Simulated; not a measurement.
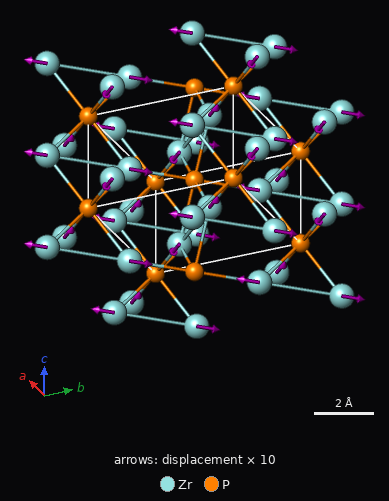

This is a relaxation of solid Zr₂P (built on the rutile_136 type) (coarse preliminary run). The starting structure is drawn; purple arrows show the displacements (the part carried along by the change of the cell is left out), magnified 10 times.

The picture is a ball-and-stick view of the cell of the calculation, seen from a free direction.

Case: rutile type (P4_2/mnm, No. 136).

Computed with DFT PBE, scalar-relativistic, plane waves, PAW.

Input file:
```yaml
crystal:
  lattice:
    - [5.4750545917, 0.0, 0.0]
    - [0.0, 5.4750545917, 0.0]
    - [0.0, 0.0, 3.5264881447]
  atoms:
    - { symbol: Zr, position: [0.306, 0.306, 0.0] }
    - { symbol: Zr, position: [0.194, 0.806, 0.5] }
    - { symbol: Zr, position: [0.694, 0.694, 0.0] }
    - { symbol: Zr, position: [0.806, 0.194, 0.5] }
    - { symbol: P, position: [0.0, 0.0, 0.0] }
    - { symbol: P, position: [0.5, 0.5, 0.5] }
basis:
  ecutwfc: 420
kpoints:
  mp_grid: { grid: [4, 4, 6] }
hamiltonian:
  xc: pbe
scf:
  occupations: { method: gaussian, width: 0.1 }
  lower_state_search: "off"
output:
  forces: true
  stress: true
  eigenvalues: true
relax:
  adjacent_minimum: "off"
  f_tol: 0.04
  max_steps: 70
  cell: { stress_tol: 0.4 }
```

Command:
```bash
dft run input.yaml --threads 1 --pin off --max-ram 2560MiB --backend cpu --events-out ev --progress --plain --runs-dir out
```

Describe the change and its energy.

The largest moves relative to the cell, 0.087 Å, are those of Zr1, Zr2, Zr3 and Zr4. Zr3 goes along [1 1 0]. P stays in place. The volume changes by +25.5 %, with a = b 5.475 → 5.992 Å (+9.4 %), c 3.526 → 3.696 Å (+4.8 %). Among the contacts that change: Zr1–Zr3 3.004 → 3.462 Å, Zr1–Zr2 3.313 → 3.563 Å, Zr1–P6 2.316 → 2.532 Å, Zr1–P5 2.369 → 2.506 Å. Bond angles that change, for instance: Zr1–P6–Zr1 99.1° → 93.7°, Zr1–P6–Zr3 80.9° → 86.3°, P5–Zr2–P5 99.1° → 93.7°. The space group stays P4_2/mnm (No. 136). The energy falls by 3.462 eV per cell of the calculation in 4 accepted moves (5 points after the start). Largest force component: 1.9 eV/Å at the start, 0.0022 eV/Å at the end. Pressure: 44.70 GPa at the start and 0.12 GPa at the end. At 1 point the geometry stayed and the basis and grid were re-selected for the new cell (energy shift of 13.5 meV per cell of the calculation at most each time). Cost: 42 s on 1 thread of Arm Neoverse V1, on a shared host, peak memory 0.4 GiB.
